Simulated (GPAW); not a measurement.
# Run report: C₂H₄I, property calculation

C₂H₄I, multiplicity 2, SMILES C[CH]I, computed with PBE/real-space grid, UKS, scalar-relativistic datasets (GPAW 26.7.0).

The geometry comes from this level: GFN2-xTB.

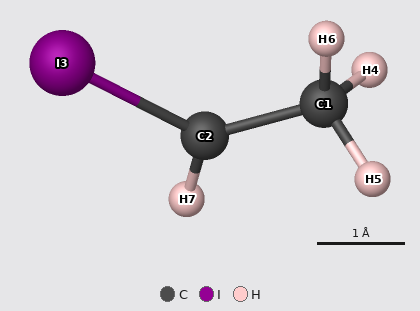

*The structure as given in the input (ball-and-stick view, seen at a tilt; atoms are numbered from 1 in the order of the input).*

**Summary**

```csv
quantity,value
outcome,converged
energy relative to the program's reference atoms,−32.2267 eV
largest force,0.566 eV/Å
dipole moment,1.32 D
hardware,"1 thread of Arm Neoverse V2, 24 GiB of memory available, shared host"
wall time,32 s
peak memory,0.72 GiB
```

**Input (c2h4i.py)**
```python
import numpy as np
from ase.io import read
from ase.units import Debye
from gpaw import GPAW

mol = read("c2h4i.xyz")
mol.center(vacuum=4.5)
mol.set_initial_magnetic_moments([0.333333, 0.333333, 0.333333, 0.0, 0.0, 0.0, 0.0])

calculator = GPAW(mode="fd",
                  h=0.2,
                  xc="PBE",
                  occupations={"name": "fermi-dirac", "width": 0.02, "fixmagmom": True},
                  maxiter=100,
                  symmetry="off",
                  txt="-")
mol.calc = calculator

energy = mol.get_potential_energy()
print(f"Energy: {energy:.5f} eV")
forces = mol.get_forces()
print("Forces (eV/Ang)")
for symbol, f in zip(mol.symbols, forces):
    print(f'{symbol:2} {f[0]:9.4f} {f[1]:9.4f} {f[2]:9.4f}')
dipole = mol.get_dipole_moment() / Debye
print(f"Dipole: {np.linalg.norm(dipole):.3f} D")
```

**File c2h4i.xyz**
```
7

C     -0.533640     0.443250    -0.157950
C      0.544690    -0.553310    -0.045910
I      1.661100    -0.806020     1.678210
H     -1.487760    -0.041660    -0.393710
H     -0.331510     1.142570    -0.976320
H     -0.654840     1.011920     0.759920
H      0.801960    -1.196750    -0.864240
```

Command:
```bash
OMP_NUM_THREADS=1 python c2h4i.py
```

**The program's output**
```
__  _  _
 | _ |_)|_||  |
 |__||  | ||/\| - 26.7.0

units:  Angstrom and eV
cores:  1
OpenMP: False

Versions:
  Python: 3.12.14
  ASE:    3.29.0
  Numpy:  2.5.5
  Scipy:  1.18.1
  Libxc:  7.0.0

        _gpaw.cpython-312-aarch64-linux-gnu.so

Input parameters:
  mode=FD(),
  h=0.2,
  maxiter=100,
  occupations=Occupations(name='fermi-dirac', width=0.02, fixmagmom=True),
  symmetry=Symmetry(point_group=False, time_reversal=False),
  xc=XC(name='PBE')

Diagonalizing LCAO Hamiltonian
Converting LCAO to fd mode
        .-----------------------------.
       /|                             |
      / |                             |
     /  |                             |
    /   |                             |
   /    |                             |
  /     |                             |
 *      |                             |
 |      |                             |
 |      |         H    I              |
 |      |                             |
 |      |       H CHC                 |
 |      |                             |
 |      |            H                |
 |      .-----------------------------.
 |     /                             /
 |    /                             /
 |   /                             /
 |  /                             /
 | /                             /
 |/                             /
 *-----------------------------*

Atoms  # Å, Bohr magnetons
|   | symbol |        x |        y |        z |    initial magnetic moments |
|---|--------|----------|----------|----------|-----------------------------|
| 0 |      C | 5.454120 | 6.140000 | 5.318370 | ( 0.0000,  0.0000,  0.3333) |
| 1 |      C | 6.532450 | 5.143440 | 5.430410 | ( 0.0000,  0.0000,  0.3333) |
| 2 |      I | 7.648860 | 4.890730 | 7.154530 | ( 0.0000,  0.0000,  0.3333) |
| 3 |      H | 4.500000 | 5.655090 | 5.082610 | ( 0.0000,  0.0000,  0.0000) |
| 4 |      H | 5.656250 | 6.839320 | 4.500000 | ( 0.0000,  0.0000,  0.0000) |
| 5 |      H | 5.332920 | 6.708670 | 6.236240 | ( 0.0000,  0.0000,  0.0000) |
| 6 |      H | 6.789720 | 4.500000 | 4.612080 | ( 0.0000,  0.0000,  0.0000) |

Unit cell  # Å
| periodic |         x |         y |         z |   lengths |    angles |
|----------|-----------|-----------|-----------|-----------|-----------|
|       no | 12.148860 |  0.000000 |  0.000000 | 12.148860 | 90.000000 |
|       no |  0.000000 | 11.339320 |  0.000000 | 11.339320 | 90.000000 |
|       no |  0.000000 |  0.000000 | 11.654530 | 11.654530 | 90.000000 |

Number of symmetries: 1
Symmetry operations  # r_c * U_cc + t_c -> r_c
|   | kind |            matrix            |
|---|------|------------------------------|
| 0 |  E   |  1, 0, 0,  0, 1, 0,  0, 0, 1 |

BZ-sampling:
  Number of BZ points: 1
  Number of IBZ points: 1

  Monkhorst-Pack size: [1, 1, 1]
  Monkhorst-Pack shift: [0, 0, 0]

K-points  # in reciprocal-cell coordinates
|   |                                coordinates |     weight |
|---|--------------------------------------------|------------|
| 0 | (  0.00000000,   0.00000000,   0.00000000) | 1.00000000 |

Uniform wave function grid shape: (np.int64(59), np.int64(55), np.int64(59))
Spin-components: 2 (collinear spins)
Bands:           16
Projectors:      27
Spin-degeneracy: 1
Datatype:        float64

  Storage: CPU
  Wave functions: 49_012_480 bytes (49_012_480 per core)

Parallelization:
  kpt:    1
  domain: 1
  band:   1

Density:
  Valence electrons: 19.0
  Components: 2
  Grid points: [60 56 60]
  Charge: 0.0  # |e|

Potential:
  Grid points: [60 56 60]

species:
  C:
    name:    Carbon
    Z:       6.0
    valence: 4
    core:    2
    charge:  0.0  # [|e|]
    file:    C.PBE.gz
    compensation charges:
      type: gauss
      rc: 0.20  # [Å]
      lmax: 2
    cutoffs:
      filter: 1.14  # [Å]
      core: 1.14  # [Å]
    projectors
    | kind |    occ | energy [eV] | rcut [Å] |
    |------|--------|-------------|----------|
    |   2s |  2.000 |     -13.751 |    0.635 |
    |   2p |  2.000 |      -5.284 |    0.635 |
    |    s |        |      13.461 |    0.635 |
    |    p |        |      21.927 |    0.635 |
    |    d |        |       0.000 |    0.635 |

    Using partial waves for C as LCAO basis

  I:
    name:    Iodine
    Z:       53.0
    valence: 7
    core:    46
    charge:  0.0  # [|e|]
    file:    I.PBE.gz
    compensation charges:
      type: gauss
      rc: 0.37  # [Å]
      lmax: 2
    cutoffs:
      filter: 2.06  # [Å]
      core: 2.90  # [Å]
    projectors
    | kind |    occ | energy [eV] | rcut [Å] |
    |------|--------|-------------|----------|
    |   5s |  2.000 |     -17.382 |    1.164 |
    |   5p |  5.000 |      -7.088 |    1.164 |
    |    s |        |       9.829 |    1.164 |
    |    p |        |      20.123 |    1.164 |
    |    d |        |       0.000 |    1.164 |

    Using partial waves for I as LCAO basis

  H:
    name:    Hydrogen
    Z:       1.0
    valence: 1
    core:    0
    charge:  0.0  # [|e|]
    file:    H.PBE.gz
    compensation charges:
      type: gauss
      rc: 0.15  # [Å]
      lmax: 2
    cutoffs:
      filter: 0.85  # [Å]
      core: 0.53  # [Å]
    projectors
    | kind |    occ | energy [eV] | rcut [Å] |
    |------|--------|-------------|----------|
    |   1s |  1.000 |      -6.494 |    0.476 |
    |    s |        |      20.717 |    0.476 |
    |    p |        |       0.000 |    0.476 |

    Using partial waves for H as LCAO basis

Reference energy: -195646.012546  # eV

eigensolver:
  PPCG
  Converge bands: occupied
  niter=2

density mixing:
  MSR1-Mixer
  Pratt-step length: 0.05
  Maximum mixing coefficient: 0.75
  Old densities: 10
  SVD Regularization: 0.005
  Good broyden scale: 1.0
  Trust region scale: 1.0
  Backstep threshold: 4.0
  History deletion threshold: 6.0
  Fourier metric: weight=20.0, sigma=0.015

occupation numbers:
  Fixed magnetic moment: 1.000
  Fermi-Dirac:
    width: 0.0200  # eV

FastPoissonSolver using
    Stencil: 6*3+1=19 point O(h^6) finite-difference Laplacian
    FFT axes: []
    FST axes: [np.int64(1), np.int64(0), np.int64(2)]

xc functional:
  name: PBE with 2 nearest neighbor stencil
interpolation: tri-quintic # 5. degree polynomial

Initialization done in: 1.631 s

convergence criteria:
- Maximum [total energy] change in last 3 cyles: 0.0005 eV / valence electron
- Maximum integral of absolute [dens]ity change: 0.0001 electrons / valence electron
- Maximum integral of absolute [eigenst]ate change: 4e-08 eV^2 / valence electron
maximum number of iterations: 100

SCF iterations
|iter     |     time |      energy | eigst |  dens |  magmom |
|---------|----------|-------------|-------|-------|---------|
|iter:   1| 00:00:03 |  -35.947314 | +1.10 |       |  +0.9982|
|iter:   2| 00:00:05 |  -34.935895 | -0.14 | -0.54 |  +0.9983|
|iter:   3| 00:00:07 |  -32.361343 | +0.15 | -0.60 |  +0.9992|
|iter:   4| 00:00:09 |  -32.216867 | -0.37 | -1.00 |  +0.9996|
|iter:   5| 00:00:10 |  -32.223009 | -1.19 | -1.41 |  +0.9999|
|iter:   6| 00:00:12 |  -32.225735c| -2.13 | -1.96 |  +1.0000|
|iter:   7| 00:00:14 |  -32.226532c| -2.75 | -2.30 |  +1.0000|
|iter:   8| 00:00:16 |  -32.226681c| -3.27 | -2.78 |  +1.0000|
|iter:   9| 00:00:18 |  -32.226717c| -3.84 | -3.17 |  +1.0000|
|iter:  10| 00:00:20 |  -32.226723c| -4.36 | -3.58 |  +1.0000|
|iter:  11| 00:00:22 |  -32.226725c| -4.90 | -3.95 |  +1.0000|
|iter:  12| 00:00:24 |  -32.226725c| -5.35 | -4.35c|  +1.0000|
|iter:  13| 00:00:26 |  -32.226725c| -6.12 | -4.72c|  +1.0000|
|iter:  14| 00:00:28 |  -32.226726c| -6.32 | -5.01c|  +1.0000|
|iter:  15| 00:00:30 |  -32.226726c| -7.36 | -5.28c|  +1.0000|
|iter:  16| 00:00:31 |  -32.226726c| -7.93c| -5.68c|  +1.0000|

Converged in 16 steps
SCF loop duration: 29.373 s (1.836 s/step)
Energy contributions relative to reference atoms: (reference = -195646.012546)

Energy contributions:
  Kinetic:          34.502495
  Coulomb:         -36.827047
  Zero:              0.228868
  External:          0.000000
  Xc:              -30.131042
  Entropy:          -0.000000
  Spinorbit:         0.000000
  ----------------------------
  Free energy:     -32.226726
  Extrapolated:    -32.226726

dipole moment: (-0.178450, 0.082717, -0.190812)  # |e|*Ang

Total magnetic moment: (0.000000, 0.000000, 0.999999)

Local magnetic moments
|        x |        y |         z |
|----------|----------|-----------|
| 0.000000 | 0.000000 | -0.009669 |  # C    0
| 0.000000 | 0.000000 |  0.289287 |  # C    1
| 0.000000 | 0.000000 |  0.042644 |  # I    2
| 0.000000 | 0.000000 |  0.018923 |  # H    3
| 0.000000 | 0.000000 |  0.018671 |  # H    4
| 0.000000 | 0.000000 |  0.000324 |  # H    5
| 0.000000 | 0.000000 | -0.006380 |  # H    6

Fermi levels: -4.166, -3.063
Eigenvalues  # (at kpt = [0.000, 0.000, 0.000])
| band index |      eig [eV] | occ [0-1] |      eig [eV] | occ [0-1] |
|------------|---------------|-----------|---------------|-----------|
|          0 |       -19.641 |     1.000 |       -19.268 |     1.000 |
|        ... |               |           |               |           |
|          2 |       -14.562 |     1.000 |       -14.102 |     1.000 |
|          3 |       -11.223 |     1.000 |       -11.068 |     1.000 |
|          4 |       -10.542 |     1.000 |       -10.228 |     1.000 |
|          5 |       -10.038 |     1.000 |        -9.899 |     1.000 |
|          6 |        -8.668 |     1.000 |        -8.539 |     1.000 |
|          7 |        -7.234 |     1.000 |        -6.842 |     1.000 |
|          8 |        -6.423 |     1.000 |        -6.392 |     1.000 |
|          9 |        -4.456 |     1.000 |        -2.773 |     0.000 |
|         10 |        -1.654 |     0.000 |        -1.348 |     0.000 |
|         11 |        -0.405 |     0.000 |        -0.307 |     0.000 |
|         12 |         0.363 |     0.000 |         0.444 |     0.000 |
|         13 |         0.436 |     0.000 |         0.491 |     0.000 |
|         14 |         0.659 |     0.000 |         0.784 |     0.000 |
|         15 |         1.173 |     0.000 |         1.246 |     0.000 |

Gap: 1.683 eV
Transition (v -> c):
  (s=0, k=0, n=9, [0.00, 0.00, 0.00]) -> (s=1, k=0, n=9, [0.00, 0.00, 0.00])
No difference between direct/indirect transitions
vacuum-level: 0.000  # V
Energy: -32.22673 eV

Forces  # eV/Ang
|        x |        y |        z |
|----------|----------|----------|
|  0.11228 | -0.09139 |  0.08124 |  # C    0
| -0.01280 |  0.14690 |  0.24526 |  # C    1
|  0.02930 | -0.02826 |  0.03324 |  # I    2
| -0.27549 | -0.09511 | -0.02354 |  # H    3
|  0.03048 |  0.23339 | -0.19578 |  # H    4
| -0.10637 |  0.23575 |  0.23805 |  # H    5
|  0.24775 | -0.39003 | -0.32713 |  # H    6

Force computation time: 0.077  # s
Forces (eV/Ang)
C     0.1123   -0.0914    0.0812
C    -0.0128    0.1469    0.2453
I     0.0293   -0.0283    0.0332
H    -0.2755   -0.0951   -0.0235
H     0.0305    0.2334   -0.1958
H    -0.1064    0.2357    0.2381
H     0.2478   -0.3900   -0.3271
Dipole: 1.316 D
```
